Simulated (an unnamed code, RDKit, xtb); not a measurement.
# C2H10O2SSi2: ranking a sample of isomers

A sample of isomers of C2H10O2SSi2 is drawn. Aim: find which of them has the lowest free energy at 298.15 K, then its properties. The sample is small against all isomers, and the most stable one of this formula need not be in it.

The funnel: GFN2-xTB relaxations, single points with a density functional, relaxations at B3LYP-D3(BJ)/def2-SVP, harmonic vibrations (at GFN2-xTB), and a last energy at a higher level. All values are calculated.

## (1) Possible bonding patterns

Isomers were taken from a list of plausible structures; this is a sample, not all of them. That gives 14 candidates.

Candidates are built by distance geometry, with a force field where one applies, in up to four conformers (letters a to d).

## (2) Cheap relaxation of all starts

All 54 starts are relaxed the same way. One of them, c126a (taken from a list of plausible isomers, embedded by distance geometry and MMFF94), in full:

Input file start.xyz:

```xyz
17
c126a
C      0.540550    -0.291534    -3.170600
C     -1.025204    -0.695862    -0.951438
O     -0.278488    -1.831695    -0.695001
O     -0.532514     0.459207    -0.399194
S     -1.193000    -0.487618    -2.815742
Si    -0.494020    -2.646833     0.728740
Si    -1.503658     1.544033     0.315993
H      0.689662    -0.132601    -4.245929
H      1.134188    -1.164054    -2.879815
H      0.948530     0.613154    -2.609275
H     -2.096708    -0.940699    -0.608715
H     -0.147296    -1.734599     1.896862
H     -1.860230    -3.087050     0.833422
H      0.401400    -3.816839     0.763664
H     -2.403655     2.202406    -0.717532
H     -2.393262     0.907168     1.308422
H     -0.732692     2.615073     0.976982
```

Started as:

```
$ xtb start.xyz --gfn 2 --opt
```

The log of the run, shortened:

```text
* xtb version 6.7.1
[...]
          :  # basis functions                  56          :
[...]
          :  # electrons                        44          :
[...]
          :  Hamiltonian                  GFN2-xTB          :
[...]
          :  net charge                          0          :
          :  unpaired electrons                  0          :
[...]
   *** convergence criteria satisfied after 12 iterations ***
[...]
   *** GEOMETRY OPTIMIZATION CONVERGED AFTER 45 ITERATIONS ***
[...]
   *** convergence criteria satisfied after 3 iterations ***
[...]
         ::                     SUMMARY                     ::
         :::::::::::::::::::::::::::::::::::::::::::::::::::::
         :: total energy             -24.342221474926 Eh    ::
         :: gradient norm              0.000424220404 Eh/a0 ::
         :: HOMO-LUMO gap              4.213531302639 eV    ::
         ::.................................................::
         :: SCC energy               -24.527602331521 Eh    ::
         :: -> isotropic ES            0.077192385473 Eh    ::
         :: -> anisotropic ES         -0.009535638482 Eh    ::
         :: -> anisotropic XC         -0.001514755139 Eh    ::
         :: -> dispersion             -0.015280650128 Eh    ::
         :: repulsion energy           0.185380856596 Eh    ::
         :: add. restraining           0.000000000000 Eh    ::
         :: total charge               0.000000000000 e     ::
         :::::::::::::::::::::::::::::::::::::::::::::::::::::
[...]
        22        2.0000           -0.3704286             -10.0799 (HOMO)
        23                         -0.2155842              -5.8663 (LUMO)
[...]
     #   Z          covCN         q      C6AA      α(0)
     1   6          3.745    -0.044    21.435     6.604
     2   6          3.792     0.327    15.771     5.655
     3   8          1.641    -0.398    20.815     6.159
     4   8          1.640    -0.418    21.207     6.216
     5  16          1.973    -0.238   151.246    20.699
     6  14          3.650     0.531    96.763    18.860
     7  14          3.610     0.524    97.369    18.944
     8   1          0.925     0.070     2.088     2.260
     9   1          0.925     0.059     2.213     2.327
    10   1          0.925     0.051     2.303     2.373
    11   1          0.923    -0.006     3.172     2.785
    12   1          0.918    -0.081     4.946     3.478
    13   1          0.919    -0.081     4.931     3.473
    14   1          0.921    -0.078     4.854     3.446
[...]
     #   Z sym  total        # sym  WBO       # sym  WBO       # sym  WBO
 ---------------------------------------------------------------------------
     1   6      3.975 --     5      1.015    10      0.985     9      0.984
                             8      0.979
     2   6      3.932 --     3      1.054     4      1.025    11      0.950
                             5      0.912
     3   8      2.235 --     2      1.054     6      1.000
     4   8      2.233 --     2      1.025     7      1.017
     5  16      2.086 --     1      1.015     2      0.912
     6  14      3.750 --     3      1.000    12      0.897    13      0.897
                            14      0.896
     7  14      3.734 --     4      1.017    15      0.900    16      0.897
                            17      0.896
     8   1      0.995 --     1      0.979
     9   1      0.997 --     1      0.984
[...]
molecular dipole:
                 x           y           z       tot (Debye)
 q only:        0.571       0.579       0.682
   full:        0.400       0.304       0.716       2.223
molecular quadrupole (traceless):
[...]
          | TOTAL ENERGY              -24.342221474926 Eh   |
          | GRADIENT NORM               0.000424220404 Eh/α |
          | HOMO-LUMO GAP               4.213531302639 eV   |
           -------------------------------------------------
[...]
```

## (3) Distinct minima at GFN2-xTB

54 of the 54 relaxations converged; 2 ended on a minimum already found. 52 distinct structures remain, the lowest 22 here:

```csv
label,start,SMILES after,spin,energy (kcal/mol)
c848d,drawn,CS[Si@H](C)O[SiH2]O,singlet,0.0
c848a,drawn,CS[Si@H](C)O[SiH2]O,singlet,0.1
c848c,drawn,CS[Si@H](C)O[SiH2]O,singlet,0.4
c639a,drawn,CO[Si@H](O[SiH3])SC,singlet,0.7
c848b,drawn,CS[Si@H](C)O[SiH2]O,singlet,0.8
c639d,drawn,CO[Si@H](O[SiH3])SC,singlet,1.9
c639b,drawn,CO[Si@H](O[SiH3])SC,singlet,2.6
c639c,drawn,CO[Si@H](O[SiH3])SC,singlet,3.6
c957d,drawn,CCO[SiH2]S[SiH2]O,singlet,9.7
c957c,drawn,CCO[SiH2]S[SiH2]O,singlet,10.4
c934b,drawn,[SiH3]O[SiH2]OCCS,singlet,10.7
c739d,drawn,CSCO[SiH2]O[SiH3],singlet,10.8
c934d,drawn,[SiH3]O[SiH2]OCCS,singlet,10.9
c934a,drawn,[SiH3]O[SiH2]OCCS,singlet,11.1
c934c,drawn,[SiH3]O[SiH2]OCCS,singlet,11.1
c957b,drawn,CCO[SiH2]S[SiH2]O,singlet,11.3
c739a,drawn,CSCO[SiH2]O[SiH3],singlet,11.4
c957a,drawn,CCO[SiH2]S[SiH2]O,singlet,11.9
c739c,drawn,CSCO[SiH2]O[SiH3],singlet,13.5
c739b,drawn,CSCO[SiH2]O[SiH3],singlet,13.9
c421b,drawn,CO[SiH](OC)S[SiH3],singlet,20.5
c629b,drawn,CO[SiH2]S[Si@H](C)O,singlet,20.5
```

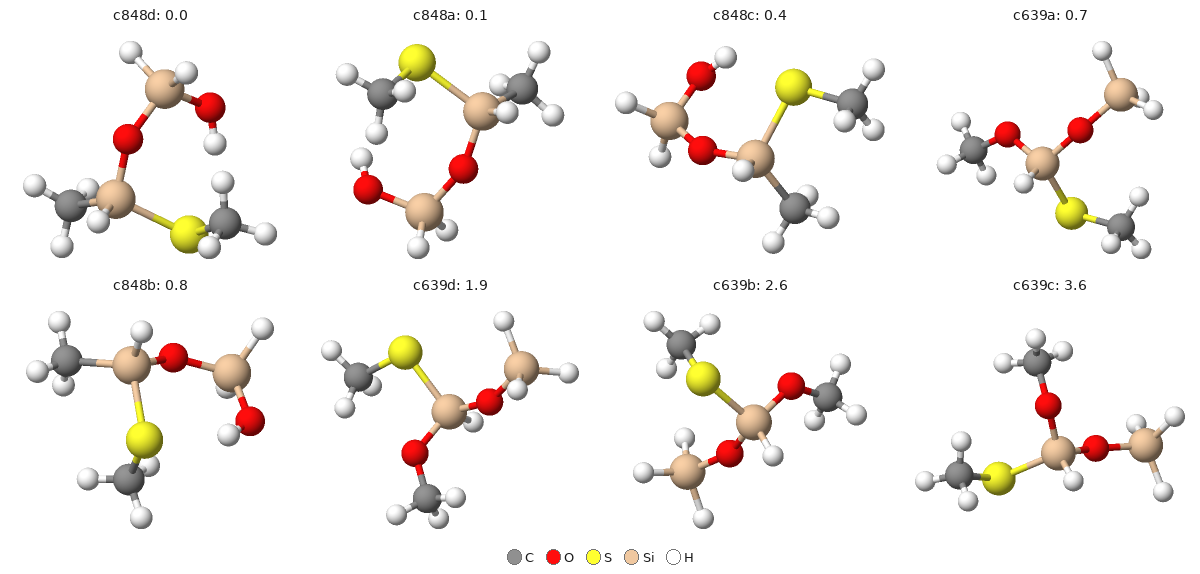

The 8 lowest minima that did not fall apart, with their GFN2-xTB energies in kcal/mol.

## (4) Second filter: single points

A choice of the minima (the low ones first, few conformers of a pattern, up to a cap) and the lowest that fell apart get a single point at r2SCAN-D4/def2-SVP on the tight-binding geometry, and one at HF/STO-3G for comparison. The lowest singlets are also tried as triplets at the same geometry (label ending in t). Within 30 kcal/mol but not screened, among others: c848c, c848b, c639b, c639c, c934a, c934c, c957b, c957a, c739c, c739b and 3 more. The first, c848d:

Input file input.yaml:

```yaml
crystal:
  periodic: [false, false, false]
  atoms:
    - {symbol: C, position_ang: [-1.231993, -0.629079, -0.749866]}
    - {symbol: C, position_ang: [1.388962, 2.797095, 1.087566]}
    - {symbol: O, position_ang: [1.771010, 0.844491, -1.045042]}
    - {symbol: O, position_ang: [0.243990, 1.751759, -3.033464]}
    - {symbol: S, position_ang: [-1.111643, 1.052432, -0.060791]}
    - {symbol: Si, position_ang: [1.013349, 1.100856, 0.355558]}
    - {symbol: Si, position_ang: [1.693079, 1.137845, -2.661972]}
    - {symbol: H, position_ang: [-1.067574, -1.353903, 0.041174]}
    - {symbol: H, position_ang: [-2.234450, -0.737856, -1.149813]}
    - {symbol: H, position_ang: [-0.496102, -0.756063, -1.538120]}
    - {symbol: H, position_ang: [1.359927, -0.059024, 1.165005]}
    - {symbol: H, position_ang: [1.050255, 3.598375, 0.435991]}
    - {symbol: H, position_ang: [2.457769, 2.913237, 1.233416]}
    - {symbol: H, position_ang: [0.903080, 2.924281, 2.049020]}
    - {symbol: H, position_ang: [1.857485, -0.186080, -3.249810]}
    - {symbol: H, position_ang: [2.718092, 2.128354, -2.945234]}
    - {symbol: H, position_ang: [-0.447509, 1.799333, -2.367618]}
basis:
  gaussian:
    orbitals: def2-SVP
scf:
  lower_state_search: off
hamiltonian:
  xc: {name: r2SCAN}
  dispersion: d4
```

Started as:

```
$ dft run input.yaml --threads 4 --pin off --max-ram 7830MiB --events-out events.jsonl --progress --plain --runs-dir runs
```

The log of the run, shortened:

```text
Warning: RAYON_NUM_THREADS=4 ignored (pool sized by the plan → 4); use --threads N
Functional definition: r2SCAN
  name "r2SCAN"
[...]
1779 factors; their error is unknown
[...]
mean field -32907.61888460 eV, -1209.3326884239 hartree, gradient 4.9e-6 eV, S^2 0.000000; 0 other end points of the search recorded, 0 dependent functions left out
reference -32907.61889714 eV, -1209.3326888847 hartree; 41, 41 occupied and 119, 119 virtual orbitals, 1779 factors
Total energy: -32907.75192930 eV, -1209.3375777265 hartree
Checks for a lower state left out: stability, starts, cluster_reference, orbital_swaps, neighbouring_geometries, increment
```

Wall time 2.5 s (4 threads of Arm Neoverse V1, shared host); peak memory 0.23 GiB.

Relative energies in kcal/mol, each column from its lowest structure that stays in one piece:

```csv
label,SMILES,spin,GFN2-xTB,HF/STO-3G,r2SCAN-D4/def2-SVP
c848d,CS[Si@H](C)O[SiH2]O,singlet,0.0,0.0,0.0
c848a,CS[Si@H](C)O[SiH2]O,singlet,0.1,0.3,0.5
c629b,CO[SiH2]S[Si@H](C)O,singlet,20.5,8.1,19.7
c629a,CO[SiH2]S[Si@H](C)O,singlet,20.9,10.0,22.8
c639d,CO[Si@H](O[SiH3])SC,singlet,1.9,9.9,25.8
c639a,CO[Si@H](O[SiH3])SC,singlet,0.7,10.6,25.9
c957d,CCO[SiH2]S[SiH2]O,singlet,9.7,11.5,26.0
c957c,CCO[SiH2]S[SiH2]O,singlet,10.4,16.6,31.2
c421a,CO[SiH](OC)S[SiH3],singlet,22.1,12.9,37.6
c421b,CO[SiH](OC)S[SiH3],singlet,20.5,11.0,38.2
c934b,[SiH3]O[SiH2]OCCS,singlet,10.7,33.4,45.2
c934d,[SiH3]O[SiH2]OCCS,singlet,10.9,32.2,46.4
c739a,CSCO[SiH2]O[SiH3],singlet,11.4,26.9,48.0
c739d,CSCO[SiH2]O[SiH3],singlet,10.8,27.0,48.3
c374d,COCS[SiH2]O[SiH3],singlet,28.3,32.5,59.7
c374c,COCS[SiH2]O[SiH3],singlet,28.8,32.2,60.5
c848dt,CS[Si@H](C)O[SiH2]O,triplet,–,–,135.2
c629bt,CO[SiH2]S[Si@H](C)O,triplet,–,–,161.4
```

Measured from c848d, GFN2-xTB misplaces c739d by 38 kcal/mol against r2SCAN-D4/def2-SVP, so minima dropped on its energies alone could hide the lowest isomer.

## (5) Relaxing the best candidates

3 candidates are relaxed at B3LYP-D3(BJ)/def2-SVP (chosen among the lowest in one piece, one conformer a pattern). The first, c848d:

input.yaml: that of step 4 with these lines changed.

```diff
@@ -21,8 +21,6 @@
 basis:
-  gaussian:
-    orbitals: def2-SVP
-scf:
-  lower_state_search: off
-hamiltonian:
-  xc: {name: r2SCAN}
-  dispersion: d4
+  gaussian: {orbitals: def2-SVP}
+hamiltonian: {xc: {name: B3LYP}, dispersion: d3bj}
+relax: {f_tol: 0.006}
+scf: {lower_state_search: "off"}
+magnetization: {spin_polarized: false}
```

Started as:

```
$ dft run input.yaml --threads 4 --pin off --max-ram 7830MiB --events-out events.jsonl --progress --plain --runs-dir runs
```

The log of the run:

```text
Warning: RAYON_NUM_THREADS=4 ignored (pool sized by the plan → 4); use --threads N
The last accepted step is kept in runs//last_step.txt (removed where the run ends without a failure and the disk answers)
Functional definition: B3LYP
  name "B3LYP"
  parameter a0 = 0.2
  parameter ax = 0.72
  parameter ac = 0.81
  exchange = (1 - a0 - ax)*slater_x + ax*b88_x + a0*exact_x
  correlation = (1 - ac)*vwn_rpa_c + ac*lyp_c
these checks for a lower state are left out or cut short: stability, starts, cluster_reference, orbital_swaps, neighbouring_geometries, increment
1665 factors; integrals over basis functions are off by at most 4.8e-4 eV
mean field evaluation 1: about -32899.6519 eV, gradient 8.7e1 eV
mean field evaluation 2: about -32882.5732 eV, gradient 1.3e2 eV
mean field evaluation 4: about -32914.5432 eV, gradient 5.5e0 eV
mean field evaluation 8: about -32914.6196 eV, gradient 5.2e-1 eV
mean field evaluation 16: about -32914.6201 eV, gradient 3.0e-5 eV
mean field -32914.62011554 eV, -1209.5899789151 hartree, gradient 1.6e-6 eV, S^2 0.000000; 0 other end points of the search recorded, 0 dependent functions left out
the calculation of the forces begins
reference -32914.62043846 eV, -1209.5899907824 hartree; 41, 41 occupied and 119, 119 virtual orbitals, 1665 factors
relax step   1: F+E_penalty+E_count = -32915.51232470 eV  Δ(F+E_penalty+E_count) = +0.000e0 eV  max|allowed force component| = 8.697e-1 eV/Å  Δτ_max = 0.0000 Å  (17 SCF iters, accepted)
these checks for a lower state are left out or cut short: stability, starts, cluster_reference, orbital_swaps, neighbouring_geometries, increment
1665 factors; integrals over basis functions are off by at most 4.7e-4 eV
mean field -32914.81556313 eV, -1209.5971614818 hartree, gradient 1.3e-6 eV, S^2 0.000000; 0 other end points of the search recorded, 0 dependent functions left out
the calculation of the forces begins
reference -32914.81588943 eV, -1209.5971734729 hartree; 41, 41 occupied and 119, 119 virtual orbitals, 1665 factors
relax step   2: F+E_penalty+E_count = -32915.68953419 eV  Δ(F+E_penalty+E_count) = -1.772e-1 eV  max|allowed force component| = 7.290e-1 eV/Å  Δτ_max = 0.1697 Å  (19 SCF iters, accepted)
these checks for a lower state are left out or cut short: stability, starts, cluster_reference, orbital_swaps, neighbouring_geometries, increment
1665 factors; integrals over basis functions are off by at most 4.7e-4 eV
mean field evaluation 32: about -32914.8475 eV, gradient 9.7e-5 eV
mean field -32914.84746120 eV, -1209.5983337141 hartree, gradient 1.9e-6 eV, S^2 0.000000; 0 other end points of the search recorded, 0 dependent functions left out
the calculation of the forces begins
reference -32914.84779035 eV, -1209.5983458100 hartree; 41, 41 occupied and 119, 119 virtual orbitals, 1665 factors
relax step   3: F+E_penalty+E_count = -32915.71524589 eV  Δ(F+E_penalty+E_count) = -2.571e-2 eV  max|allowed force component| = 2.527e-1 eV/Å  Δτ_max = 0.1151 Å  (18 SCF iters, accepted)
[... from here on, the SCF cycles and remarks between the steps are left out ...]
relax step   4: F+E_penalty+E_count = -32915.72301444 eV  Δ(F+E_penalty+E_count) = -7.769e-3 eV  max|allowed force component| = 1.143e-1 eV/Å  Δτ_max = 0.0531 Å  (20 SCF iters, accepted)
relax step   5: F+E_penalty+E_count = -32915.72644363 eV  Δ(F+E_penalty+E_count) = -3.429e-3 eV  max|allowed force component| = 1.049e-1 eV/Å  Δτ_max = 0.0322 Å  (20 SCF iters, accepted)
relax step   6: F+E_penalty+E_count = -32915.72873035 eV  Δ(F+E_penalty+E_count) = -2.287e-3 eV  max|allowed force component| = 2.197e-2 eV/Å  Δτ_max = 0.0342 Å  (19 SCF iters, accepted)
relax step   7: F+E_penalty+E_count = -32915.72991481 eV  Δ(F+E_penalty+E_count) = -1.184e-3 eV  max|allowed force component| = 5.285e-2 eV/Å  Δτ_max = 0.0446 Å  (19 SCF iters, accepted)
relax step   8: F+E_penalty+E_count = -32915.73082524 eV  Δ(F+E_penalty+E_count) = -9.104e-4 eV  max|allowed force component| = 3.379e-2 eV/Å  Δτ_max = 0.0250 Å  (20 SCF iters, accepted)
relax step   9: F+E_penalty+E_count = -32915.73268964 eV  Δ(F+E_penalty+E_count) = -1.864e-3 eV  max|allowed force component| = 2.646e-1 eV/Å  Δτ_max = 0.1066 Å  (19 SCF iters, accepted)
relax step  10: F+E_penalty+E_count = -32915.73618975 eV  Δ(F+E_penalty+E_count) = -3.500e-3 eV  max|allowed force component| = 2.715e-1 eV/Å  Δτ_max = 0.0584 Å  (19 SCF iters, accepted)
relax step  11: F+E_penalty+E_count = -32915.74119571 eV  Δ(F+E_penalty+E_count) = -5.006e-3 eV  max|allowed force component| = 4.142e-1 eV/Å  Δτ_max = 0.1918 Å  (18 SCF iters, accepted)
relax step  12: F+E_penalty+E_count = -32915.74595522 eV  Δ(F+E_penalty+E_count) = -4.760e-3 eV  max|allowed force component| = 2.927e-1 eV/Å  Δτ_max = 0.0814 Å  (19 SCF iters, accepted)
relax step  13: F+E_penalty+E_count = -32915.75912308 eV  Δ(F+E_penalty+E_count) = -1.317e-2 eV  max|allowed force component| = 2.320e-1 eV/Å  Δτ_max = 0.2000 Å  (19 SCF iters, accepted)
relax step  14: F+E_penalty+E_count = -32915.76378421 eV  Δ(F+E_penalty+E_count) = -4.661e-3 eV  max|allowed force component| = 4.815e-2 eV/Å  Δτ_max = 0.0825 Å  (19 SCF iters, accepted)
relax step  15: F+E_penalty+E_count = -32915.76513663 eV  Δ(F+E_penalty+E_count) = -1.352e-3 eV  max|allowed force component| = 5.047e-2 eV/Å  Δτ_max = 0.0535 Å  (19 SCF iters, accepted)
relax step  16: F+E_penalty+E_count = -32915.76588038 eV  Δ(F+E_penalty+E_count) = -7.437e-4 eV  max|allowed force component| = 4.619e-2 eV/Å  Δτ_max = 0.0534 Å  (19 SCF iters, accepted)
relax step  17: F+E_penalty+E_count = -32915.76613927 eV  Δ(F+E_penalty+E_count) = -2.589e-4 eV  max|allowed force component| = 2.218e-2 eV/Å  Δτ_max = 0.0281 Å  (20 SCF iters, accepted)
relax step  18: F+E_penalty+E_count = -32915.76623314 eV  Δ(F+E_penalty+E_count) = -9.387e-5 eV  max|allowed force component| = 1.144e-2 eV/Å  Δτ_max = 0.0156 Å  (13 SCF iters, accepted)
these checks for a lower state are left out or cut short: stability, starts, cluster_reference, orbital_swaps, neighbouring_geometries, increment
1665 factors; integrals over basis functions are off by at most 3.8e-4 eV
mean field -32914.87535188 eV, -1209.5993586776 hartree, gradient 1.0e-6 eV, S^2 0.000000; 0 other end points of the search recorded, 0 dependent functions left out
the calculation of the forces begins
reference -32914.87567391 eV, -1209.5993705120 hartree; 41, 41 occupied and 119, 119 virtual orbitals, 1665 factors
relax step  19: F+E_penalty+E_count = -32915.76625634 eV  Δ(F+E_penalty+E_count) = -2.320e-5 eV  max|allowed force component| = 3.957e-3 eV/Å  Δτ_max = 0.0068 Å  (13 SCF iters, accepted)
Total energy: -32915.76657837 eV, -1209.6321106471 hartree
Atom 0 at    -1.202687    -0.806083    -0.696175 Å, force    -0.000842    -0.001198    -0.001490 eV/Å
Atom 1 at     1.302329     2.790219     0.971970 Å, force    -0.001843    -0.000330    -0.003957 eV/Å
Atom 2 at     1.895526     0.735101    -1.018718 Å, force    -0.000457    -0.002225    -0.001582 eV/Å
Atom 3 at     0.575041     2.428621    -2.696199 Å, force    -0.000997     0.002662    -0.000820 eV/Å
Atom 4 at    -1.109210     0.953018    -0.161784 Å, force     0.001503     0.000609     0.001565 eV/Å
Atom 5 at     0.997351     1.059362     0.346798 Å, force     0.003221     0.002937     0.002659 eV/Å
Atom 6 at     1.702510     1.211214    -2.609472 Å, force     0.003579    -0.002302    -0.000596 eV/Å
Atom 7 at    -1.013941    -1.476974     0.153374 Å, force     0.000079    -0.000486     0.001000 eV/Å
Atom 8 at    -2.221759    -0.975053    -1.068154 Å, force    -0.000104     0.000449    -0.000384 eV/Å
Atom 9 at    -0.485162    -1.018278    -1.500794 Å, force     0.000526    -0.000158    -0.000116 eV/Å
Atom 10 at     1.322865    -0.000959     1.335119 Å, force    -0.002176    -0.001242    -0.000321 eV/Å
Atom 11 at     1.053767     3.513889     0.179680 Å, force    -0.000347     0.002119    -0.000057 eV/Å
Atom 12 at     2.364852     2.918818     1.233614 Å, force     0.000898    -0.000981     0.000121 eV/Å
Atom 13 at     0.692885     3.013622     1.861437 Å, force    -0.000637    -0.000016     0.001814 eV/Å
Atom 14 at     1.284799     0.004446    -3.376360 Å, force    -0.001777    -0.002710    -0.000192 eV/Å
Atom 15 at     2.976529     1.759837    -3.126814 Å, force     0.001873     0.002592     0.000747 eV/Å
Atom 16 at    -0.267967     2.215254    -2.261521 Å, force    -0.002500     0.000281     0.001610 eV/Å
Dipole moment:    -0.093095    -0.234466     0.212659 e Å
Checks for a lower state left out: stability, starts, cluster_reference, orbital_swaps, neighbouring_geometries, increment
```

Run time: 57 s. Hardware: 4 threads of Arm Neoverse V1, shared host; peak memory 0.45 GiB.

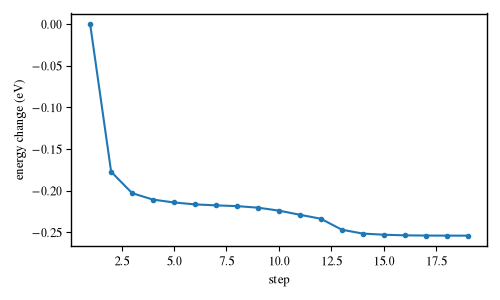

Energy along the run, all evaluated steps.

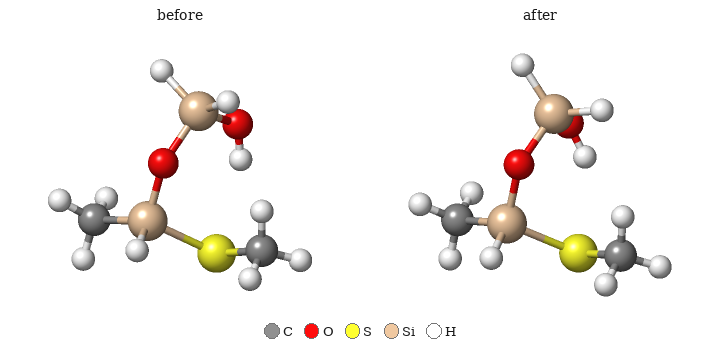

Before and after, at one scale.

After the run. Bond lengths: C1–S5 1.841 Å, C2–Si6 1.865 Å, O3–Si6 1.666 Å, S5–Si6 2.170 Å, O3–Si7 1.672 Å, O4–Si7 1.662 Å, C1–H8 1.099 Å, C1–H9 1.098 Å, C1–H10 1.099 Å, Si6–H11 1.486 Å, C2–H12 1.101 Å, C2–H13 1.102 Å, C2–H14 1.101 Å, Si7–H15 1.490 Å, Si7–H16 1.480 Å, O4–H17 0.972 Å. Some angles: C1–S5–Si6 99.4°, C2–Si6–O3 111.5°, C2–Si6–S5 106.4°, O3–Si6–S5 108.8°, Si6–O3–Si7 131.5°, O3–Si7–O4 109.7°, S5–C1–H8 110.5°, S5–C1–H9 107.0°, S5–C1–H10 111.3°, C2–Si6–H11 113.8°.

## (6) After refinement

```csv
label,spin,r2SCAN-D4/def2-SVP (kcal/mol),"B3LYP-D3(BJ)/def2-SVP, relaxed (kcal/mol)",time
c848d,singlet,0.0,0.0,57 s
c629b,singlet,19.7,21.3,54 s
c639d,singlet,25.8,24.1,2 min
```

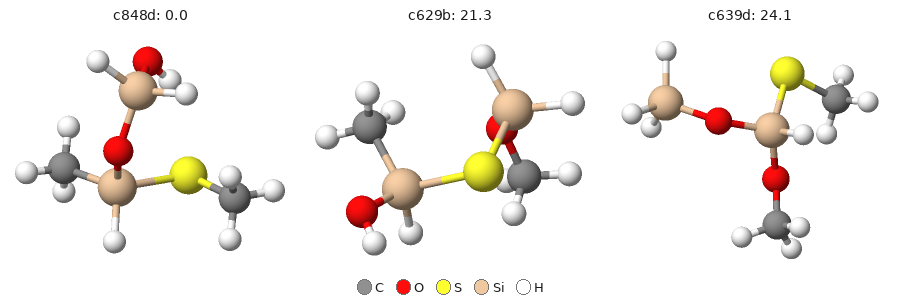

The relaxed structures, with energies at B3LYP-D3(BJ)/def2-SVP in kcal/mol.

(Part 1 of 2 ends here.)
